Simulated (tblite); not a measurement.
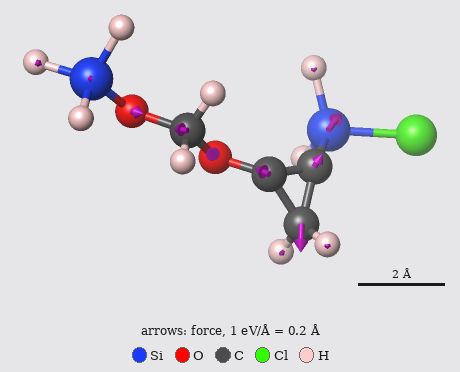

Starting geometry of C$_{4}$H$_{9}$ClO$_{2}$Si$_{2}$ with the computed forces as purple arrows. Style: ball-and-stick. Shown at a tilt.

Level of theory: GFN2-xTB geometry optimisation, gas phase (tblite). 

Question: Is this structure relaxed? If not, where do the atoms go?

Answer: It isn't relaxed: the largest force vector, on a C atom, is 3.63 eV/Å. The final displacements have little in common with the starting forces (cosine between the two patterns 0.10). The energy falls by 216.9 kJ/mol in 225 geometry steps. An H atom moves most after the best rigid fit: 3.18 Å. Largest moves by element: H 3.18 Å, O 1.83 Å, C 1.38 Å, Si 1.32 Å, Cl 1.18 Å. Some distances before and after: C–C 1.426 → 1.535 Å, C–Si 1.764 → 1.846 Å, C–O 1.442 → 1.369 Å, C–O 1.381 → 1.329 Å. Among the angles between lasting bonds that change: O–C–C 121.0° → 151.0°, C–C–Si 135.6° → 150.8°, O–C–C 127.9° → 142.5°. Among other motions, torsion angles change about C–O by about 140°, O–Si by about 115°, C–O by about 110°. The run took 2.6 s on 1 thread of Arm Neoverse V1, on a shared host.
